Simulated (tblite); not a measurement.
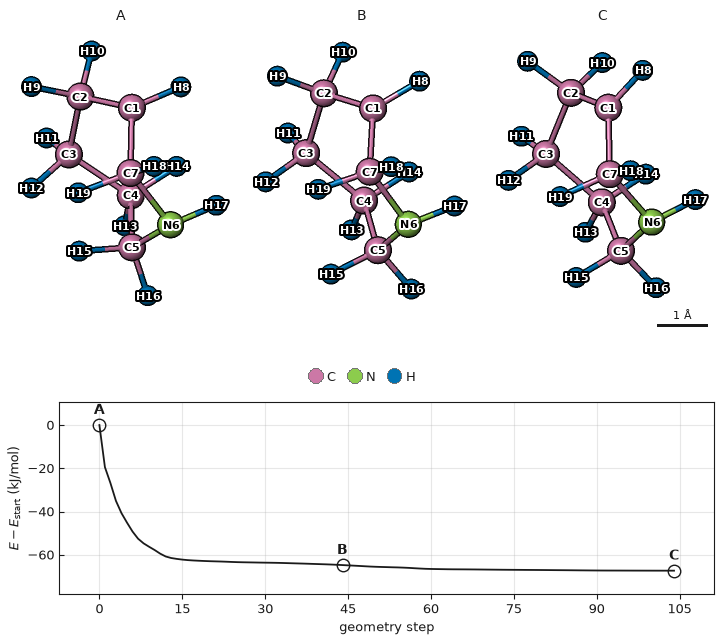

Frames of a relaxation of C$_{6}$H$_{12}$N (multiplicity 2), marked on the history of the run. A ball-and-stick model, seen from a free direction.

Theory: tblite 0.8.0, GFN2-xTB geometry optimisation, gas phase. 

**What happens along the run?**

H8 moves most after the best rigid fit: 0.85 Å. Largest moves by element: H 0.85 Å, C 0.27 Å, N 0.07 Å. Among the contacts that change: C4–H13 1.128 → 1.092 Å, C2–C3 1.500 → 1.531 Å, C2–H9 1.129 → 1.102 Å, C3–H11 1.117 → 1.093 Å. Bond angles that change, for instance: C5–N6–C7 106.1° → 115.0°, C3–C4–C5 105.6° → 113.5°, N6–C5–H16 114.2° → 106.9°. After 104 geometry steps the energy has fallen by 67.4 kJ/mol. Cost: 0.47 s on 1 thread of Arm Neoverse V2, on a shared host. From step 0 to 44: H15 moves most (0.52 Å), energy −64.8 kJ/mol. From step 44 to 104: H8 moves most (0.60 Å), energy −2.59 kJ/mol.

| step | E − E(0), kJ/mol |
| --- | --- |
| 0 | 0.00 |
| 1 | -19.48 |
| 2 | -26.86 |
| 3 | -35.11 |
| 4 | -40.77 |
| 5 | -45.16 |
| 6 | -49.28 |
| 7 | -52.58 |
| 8 | -54.73 |
| 9 | -56.32 |
| 10 | -57.82 |
| 15 | -62.25 |
| 20 | -62.99 |
| 25 | -63.43 |
| 30 | -63.66 |
| 35 | -63.95 |
| 40 | -64.35 |
| 45 | -64.91 |
| 50 | -65.57 |
| 55 | -65.96 |
| 59 | -66.50 |
| 64 | -66.74 |
| 69 | -66.83 |
| 74 | -66.96 |
| 79 | -67.05 |
| 84 | -67.15 |
| 89 | -67.26 |
| 94 | -67.32 |
| 99 | -67.35 |
| 104 | -67.37 |
